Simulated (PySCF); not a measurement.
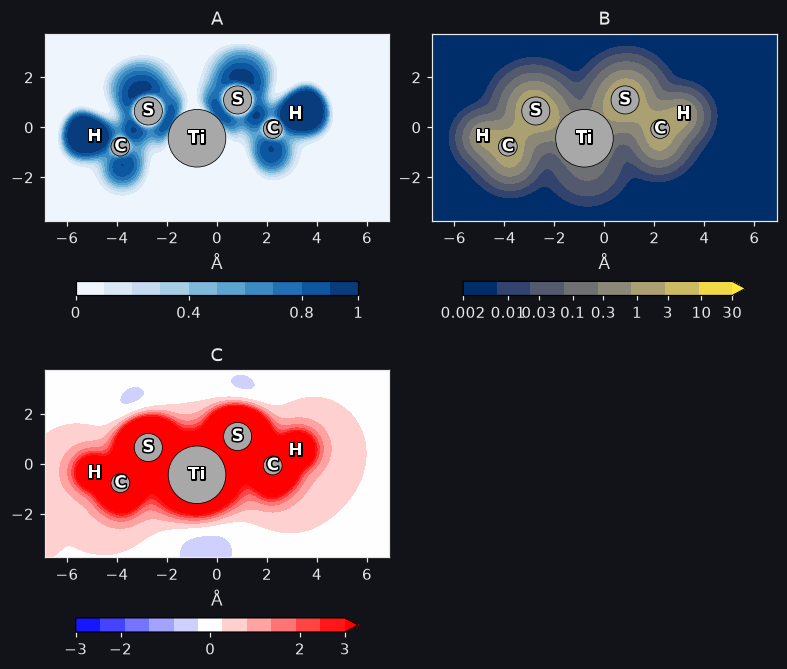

C$_{2}$H$_{6}$Cl$_{2}$S$_{2}$Ti (SMILES C[S][Ti]([Cl])([Cl])[S]C): 3 fields on the plane of atoms S2, Ti1 and S7, with unlabelled colour scales. Grey discs cover the atomic cores.

Geometry: PBE0-D3(BJ)/def2-SVP.

Theory: wB97X-D/def2-SVPD, SCF density, gas phase (PySCF 2.14.0).

> Match the panels to the quantities (electron density, electron localisation function and electrostatic potential).

Panel A: electron localisation function. Panel B: electron density. Panel C: electrostatic potential (strongly positive close to the atoms and fading to about zero outside). From the grid: C–S (1.83 Å): ρ at the midpoint is about 1.2 e/Å³; the ELF peaks at about 0.90 between the atoms; a shared electron pair. Ti–S (2.23 Å): ρ at the midpoint is about 0.72 e/Å³; the ELF peaks at about 0.90 in the valence shell of S, 0.9 Å from its nucleus, and is about 0.60 at the midpoint.

Timing: the TDDFT wB97X-D/def2-SVPD run behind this (13 atoms in its input) needed 3.4 min of wall time on one thread of Intel Xeon at 2.5 GHz, with a peak memory of 1.2 GiB. The host was shared, so the time is rough.
